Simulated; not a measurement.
# C2H4F2O (SMILES COC(F)F): what the fields show

Input file:

```
basis:
  gaussian:
    orbitals: def2-TZVPD
crystal:
  periodic: [false, false, false]
  atoms:
    - {symbol: C, position_ang: [-1.069962, -0.099831, 0.610932]}
    - {symbol: C, position_ang: [-0.342645, -1.487252, -1.149996]}
    - {symbol: F, position_ang: [-0.487964, -2.686634, -0.475133]}
    - {symbol: F, position_ang: [-0.572712, -1.719984, -2.464597]}
    - {symbol: O, position_ang: [-1.267338, -0.569955, -0.729082]}
    - {symbol: H, position_ang: [-1.189792, -0.920893, 1.348246]}
    - {symbol: H, position_ang: [-0.059859, 0.353274, 0.736435]}
    - {symbol: H, position_ang: [-1.837603, 0.673337, 0.792273]}
    - {symbol: H, position_ang: [0.715150, -1.154781, -1.003100]}
hamiltonian:
  xc: {name: PBE0}
output:
  forces: true
  orbitals: {seedname: orbitals}
```

Launched as:

```sh
dft run input.yaml --threads 1 --pin off --max-ram 2610MiB --events-out events.jsonl --progress --plain --runs-dir runs
```

Geometry: BLYP-D3(BJ)/def2-SVP.

Method: isolated molecule in a Gaussian basis; Kohn-Sham density functional theory, functional PBE0.

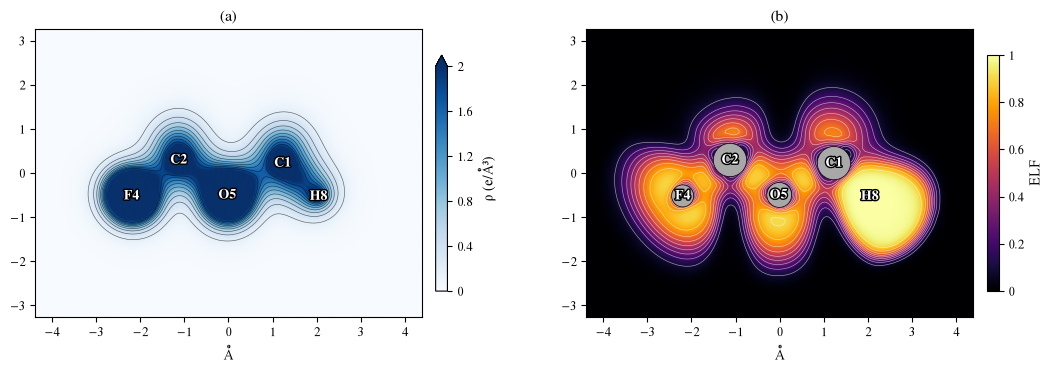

Figure 1. (a) electron density; (b) electron localisation function on the plane of atoms C1, O5 and C2. Grey discs cover the atomic cores in the ELF map.

Q: What does the map show?

A: The plane passes through C, F, O and H nuclei. C–F (1.35 Å): ρ at the midpoint is about 2.3 e/Å³, with its minimum of 1.8 e/Å³ about 0.5 Å from C; the ELF peaks at about 0.85 between the atoms: a shared but strongly polarised pair. C–O (1.37 Å): ρ is about 2.4 e/Å³ halfway, with its minimum of 2.1 e/Å³ about 0.5 Å from C; the ELF peaks at about 0.90 between the atoms: a shared but strongly polarised pair. C–H (1.10 Å): ρ at the midpoint is about 2 e/Å³; the ELF climbs to about 1 towards the hydrogen, as it does in any bond to H: a covalent bond by its length. C–O (1.43 Å): ρ is about 1.9 e/Å³ halfway, with its minimum of 1.6 e/Å³ about 0.5 Å from C; the ELF peaks at about 0.90 between the atoms, as expected for a polar covalent bond. The ELF also peaks beside O5 and F4, away from the bonds: lone-pair regions.

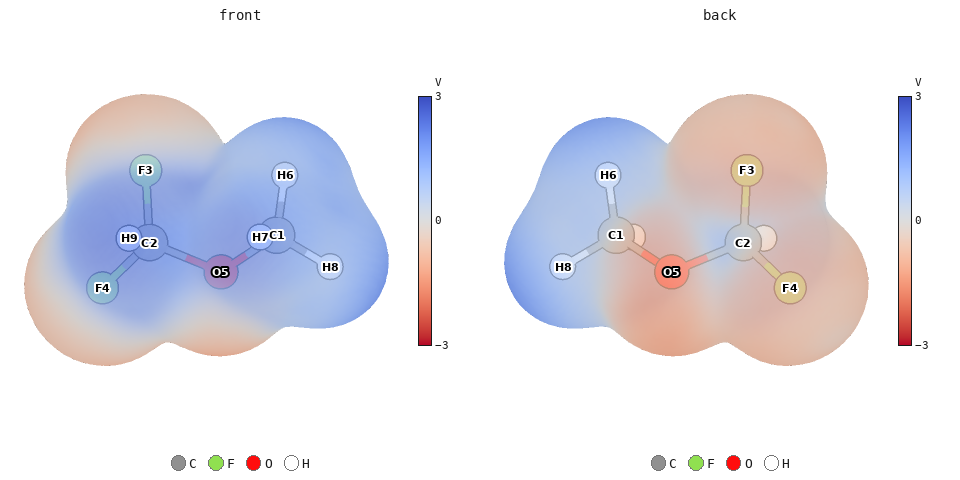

Figure 2. The molecular electrostatic potential painted on the density surface at 0.004 e/bohr³, seen from the front and from behind; red is negative and blue positive.

Q: Which sites attract a positive test charge, and which a negative one?

A: A positive charge is drawn to the negative regions and a negative charge to the positive ones. The most negative region (about −1.2 V, or −28 kcal/mol for a unit charge) lies over O5, the most positive (about +2.0 V, or +46 kcal/mol for a unit charge) over H9. O5 is a likely acceptor of a hydrogen bond.

Q: What dipole moment does the calculation give?

A: Its dipole moment is 2.94 D.

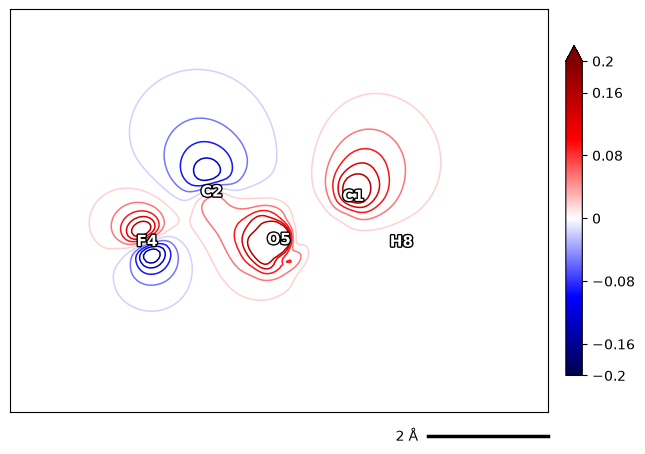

Figure 3. The HOMO on the plane of atoms F4, C2 and O5 (values in Å⁻³ᐟ²; the overall sign is arbitrary).

Q: Describe this orbital and give its energy.

A: Its weight (Hirshfeld) is mainly on O5 (about 55 %), C1 (about 15 %), H6 (about 5 %), C2 (about 5 %) and H7 (about 5 %). Its energy is −8.98 eV.

Cost: the run behind this (9 atoms in its input) took 12 s of wall time on one thread of Arm Neoverse V2. The host was shared with other jobs. The program was a development build.
